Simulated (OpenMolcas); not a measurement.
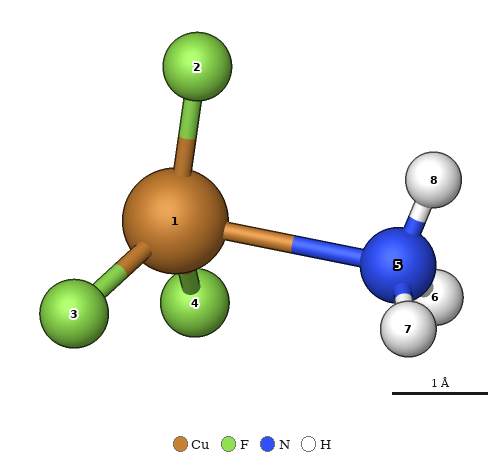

The structure as given in the input (ball-and-stick view, seen at a tilt; atoms are numbered from 1 in the order of the input). Sticks mark near contacts.

## Single-point calculation, with input and output: CuNH₃F₃ (charge −1) (part 1 of 2)

The run: single-point calculation of CuNH₃F₃, charge −1, multiplicity 2. Method and program: NEVPT2/ANO-R1, sfX2C (OpenMolcas 26.06).

The geometry comes from this level: GFN2-xTB.

## Input file
```
* CuF3H3N NEVPT2
&GATEWAY
Coord
8
angstrom
Cu       0.013360       1.219990      -0.350610
F        1.724130       1.012530      -0.857630
F       -0.034570       2.217430       1.144890
F       -1.656250       1.043300      -0.985610
N       -0.013080      -1.153630       0.229120
H       -0.831380      -1.524410      -0.225910
H       -0.039780      -1.307690       1.222950
H        0.837580      -1.507520      -0.177210
Basis=ANO-R1
Group=NoSym
RICD
&SEWARD
&RASSCF
FileOrb=$CurrDir/step2.RasOrb
Spin=2
Nactel=9 0 0
Inactive=29
Ras2=5
OrbListing=Nothing
&CASPT2
SC-NEVPT2
```

Launch command:
```bash
export MOLCAS_MEM=1860
pymolcas step8.inp > step8.log
```

## What the program printed
```
--- Start Module: gateway ---

                                              &GATEWAY

                       available to each process: 1.9 GB of memory, 1 thread

++    Symmetry information:
      ---------------------

                    Character Table for C1

                             E
                    a        1  x, y, xy, Rz, z, xz, Ry, yz, Rx, I
--

++    Basis set information:
      ----------------------

      Basis set label: CU.ANO-R...5S3P2D1F.

      Electronic valence basis set:
      ------------------
      Associated Effective Charge  29.000000 au
      Associated Actual Charge     29.000000 au
      Nuclear Model: Finite nucleus - Gaussian distribution
        Gaussian exponent, Xi/bohr**(-2):  2.76660E+08

      Shell  nPrim  nBasis  Cartesian Spherical Contaminant
         s      21       5        X
         p      13       3        X
         d       9       2                 X
         f       5       1                 X

      Basis set label: F.ANO-R...3S2P1D.

      Electronic valence basis set:
      ------------------
      Associated Effective Charge   9.000000 au
      Associated Actual Charge      9.000000 au
      Nuclear Model: Finite nucleus - Gaussian distribution
        Gaussian exponent, Xi/bohr**(-2):  5.35469E+08

      Shell  nPrim  nBasis  Cartesian Spherical Contaminant
         s      13       3        X
         p       8       2        X
         d       4       1                 X

      Basis set label: N.ANO-R...3S2P1D.

      Electronic valence basis set:
      ------------------
      Associated Effective Charge   7.000000 au
      Associated Actual Charge      7.000000 au
      Nuclear Model: Finite nucleus - Gaussian distribution
        Gaussian exponent, Xi/bohr**(-2):  6.28656E+08

      Shell  nPrim  nBasis  Cartesian Spherical Contaminant
         s      13       3        X
         p       8       2        X
         d       4       1                 X

      Basis set label: H.ANO-R...2S1P.

      Electronic valence basis set:
      ------------------
      Associated Effective Charge   1.000000 au
      Associated Actual Charge      1.000000 au
      Nuclear Model: Finite nucleus - Gaussian distribution
        Gaussian exponent, Xi/bohr**(-2):  2.12482E+09

      Shell  nPrim  nBasis  Cartesian Spherical Contaminant
         s       7       2        X
         p       4       1        X
--

++    Molecular structure info:
      -------------------------

                    ************************************************
                    **** Cartesian Coordinates / bohr, angstrom ****
                    ************************************************

     Center  Label                x              y              z                     x              y              z
        1      CU1              0.025247       2.305447      -0.662557              0.013360       1.219990      -0.350610
        2      F2               3.258134       1.913404      -1.620686              1.724130       1.012530      -0.857630
        3      F3              -0.065328       4.190335       2.163529             -0.034570       2.217430       1.144890
        4      F4              -3.129859       1.971551      -1.862533             -1.656250       1.043300      -0.985610
        5      N5              -0.024718      -2.180045       0.432974             -0.013080      -1.153630       0.229120
        6      H6              -1.571081      -2.880717      -0.426908             -0.831380      -1.524410      -0.225910
        7      H7              -0.075173      -2.471176       2.311041             -0.039780      -1.307690       1.222950
        8      H8               1.582797      -2.848800      -0.334878              0.837580      -1.507520      -0.177210

                    ***************************************
                    *    InterNuclear Distances / bohr    *
                    ***************************************

               1 CU1           2 F2            3 F3            4 F4            5 N5            6 H6
    1 CU1      0.000000
    2 F2       3.394594        0.000000
    3 F3       3.398201        5.527213        0.000000
    4 F4       3.392067        6.392833        5.524810        0.000000
    5 N5       4.617610        5.634799        6.601380        5.669833        0.000000
    6 H6       5.431399        6.908691        7.679677        5.294839        1.903044        0.000000
    7 H7       5.627477        6.767123        6.663152        6.818185        1.901167        3.146717
    8 H8       5.394404        5.209476        7.649038        6.912209        1.902875        3.155381

               7 H7            8 H8
    7 H7       0.000000
    8 H8       3.145211        0.000000

                    *******************************************
                    *    InterNuclear Distances / angstrom    *
                    *******************************************

               1 CU1           2 F2            3 F3            4 F4            5 N5            6 H6
    1 CU1      0.000000
    2 F2       1.796342        0.000000
    3 F3       1.798250        2.924875        0.000000
    4 F4       1.795005        3.382942        2.923604        0.000000
    5 N5       2.443534        2.981807        3.493300        3.000346        0.000000
    6 H6       2.874172        3.655922        4.063910        2.801908        1.007048        0.000000
    7 H7       2.977932        3.581007        3.525988        3.608028        1.006054        1.665171
    8 H8       2.854596        2.756736        4.047696        3.657784        1.006958        1.669756

               7 H7            8 H8
    7 H7       0.000000
    8 H8       1.664374        0.000000

                    **************************************
                    *    Valence Bond Angles / degree    *
                    **************************************
                          Atom centers                 Phi
                      6 H6       5 N5       7 H7       111.62
                      6 H6       5 N5       8 H8       112.01
                      7 H7       5 N5       8 H8       111.54
--

            Nuclear Potential Energy            388.66191878 au

--- Stop Module: gateway /rc=_RC_ALL_IS_WELL_ ---
--- Module gateway spent 2 seconds ---

--- Start Module: seward ---

                                              &SEWARD

                       available to each process: 1.9 GB of memory, 1 thread

               SEWARD will generate:
                  Multipole Moment integrals up to order  2
                  Kinetic Energy integrals
                  Nuclear Attraction integrals (finite nuclei - Gaussian type)
                  One-Electron Hamiltonian integrals
                  Velocity integrals
                  Relativistic X2C integrals
                  Orbital angular momentum around (  0.0173   1.8963  -0.4318 )
                  Velocity quadrupole around (  0.0173   1.8963  -0.4318 )
                  Atomic mean-field integrals
                  RI decomposed two-electron repulsion integrals stored Cholesky style
                   - acCD auxiliary basis
                   - CD Threshold:   1.00E-04

                   Integrals are discarded if absolute value <: 1.00E-14
                   Integral cutoff threshold is set to       <: 1.00E-16

            Nuclear Potential Energy            388.66191878 au

      Basis set specifications :
      Symmetry species         a
      Basis functions          102

--- Stop Module: seward /rc=_RC_ALL_IS_WELL_ ---
--- Module seward spent 4 seconds ---

--- Start Module: rasscf ---

                                              &RASSCF

                       available to each process: 1.9 GB of memory, 1 thread

      Header of the ONEINT file:
      --------------------------

      OrdInt status: non-squared

      Cartesian coordinates in angstrom:
      -----------------------------------------------------
      No.  Label        X            Y            Z
      -----------------------------------------------------
       1   CU1        0.01336000   1.21999000  -0.35061000
       2   F2         1.72413000   1.01253000  -0.85763000
       3   F3        -0.03457000   2.21743000   1.14489000
       4   F4        -1.65625000   1.04330000  -0.98561000
       5   N5        -0.01308000  -1.15363000   0.22912000
       6   H6        -0.83138000  -1.52441000  -0.22591000
       7   H7        -0.03978000  -1.30769000   1.22295000
       8   H8         0.83758000  -1.50752000  -0.17721000
      -----------------------------------------------------
      Nuclear repulsion energy =  388.66191878

++    Wave function specifications:
      -----------------------------

      Number of closed shell electrons          58
      Number of electrons in active shells       9
      Max number of holes in RAS1 space          0
      Max nr of electrons in RAS3 space          0
      Number of inactive orbitals               29
      Number of active orbitals                  5
      Number of secondary orbitals              68
      Spin quantum number                      0.5
      State symmetry                             1
--

++    Orbital specifications:
      -----------------------

      Symmetry species                           1
                                                 a
      Frozen orbitals                            0
      Inactive orbitals                         29
      Active orbitals                            5
      RAS1 orbitals                              0
      RAS2 orbitals                              5
      RAS3 orbitals                              0
      Secondary orbitals                        68
      Deleted orbitals                           0
      Number of basis functions                102
--

++    CI expansion specifications:
      ----------------------------

      Number of CSFs                             5
      Number of determinants                     5
      Number of root(s) required                 1
      Root chosen for geometry opt.              1
      CI root used                               1

      highest root included in the CI            1
      max. size of the explicit Hamiltonian      5
--

++    Optimization specifications:
      ----------------------------

      RASSCF algorithm: LK RI/DF
      Maximum number of macro iterations       200
      Maximum number of SX iterations          100
      Threshold for RASSCF energy            1.000E-08
      Threshold for max MO rotation          1.000E-01
      Threshold for max BLB element          1.000E-04
      Level shift parameter                  5.000E-01
      Make Quasi-Newton update
--

      The MO-coefficients are taken from the file:
      step2.RasOrb
      Title: RASSCF average (pseudo-natural) orbitals

      Total molecular charge   -1.00

      ************************************************************************************************************************
      *                                            Wave function control section                                             *
      ************************************************************************************************************************

                                         RASSCF iterations: Energy and convergence statistics
                                         ----------------------------------------------------
```

The OpenMolcas run behind this (8 atoms in its input) took 14 s of wall time on one thread of Arm Neoverse V1. The host was shared with other jobs, which can slow a run.
